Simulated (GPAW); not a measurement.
# Carbon nanotube (4, 4); one C replaced by N: one junction, three ways to compute it

The conductance of a carbon nanotube (4, 4); one C replaced by N at zero bias, for electrons of each energy, on one geometry (GPAW), by PBE and SZP basis; PBE and SZ basis; revPBE and SZP basis. SZ, SZP and DZP are atomic-orbital bases of growing size. The atoms stand where they were built, without relaxation. Both spins are treated alike.

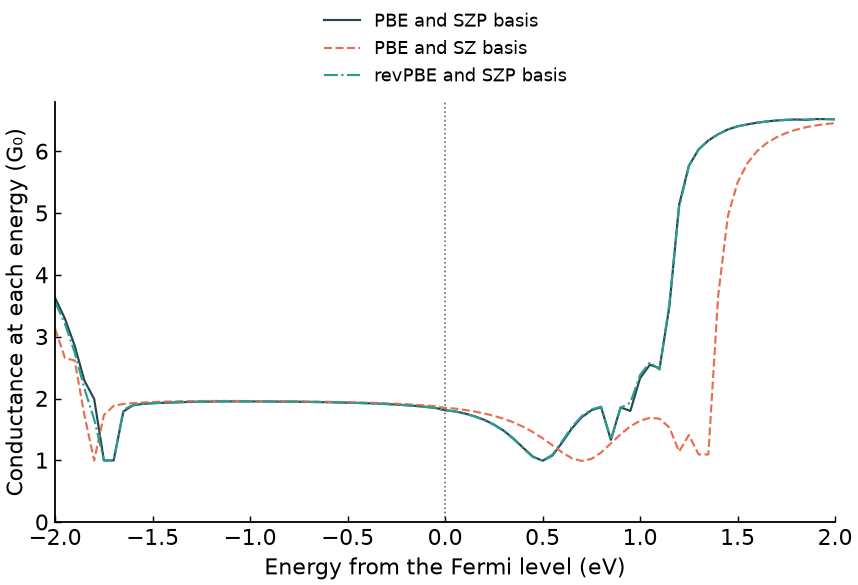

| run | conductance at the Fermi level (G₀ = 2e²/h) |
| --- | --- |
| PBE and SZP basis | 1.81 |
| PBE and SZ basis | 1.85 |
| revPBE and SZP basis | 1.81 |

At the Fermi level the conductances lie within 3 % of each other. The largest difference from the first one anywhere in the window is 5.1 G₀. Peaks and dips narrower than the step between energies can be missed or misdrawn.

Wall times in the study that this comes from, which may hold more runs than are used here (GPAW, transmission, C191N, 192 atoms, k-mesh 1×1×3, transverse mesh 1×1), all on 1 thread of Arm Neoverse V1, shared host:

| level | basis | wall time |
| --- | --- | --- |
| PBE, LCAO | szp(dzp) | 46 min |
| PBE, LCAO | sz(dzp) | 7.3 min |
| revPBE, LCAO | szp(dzp) | 45 min |
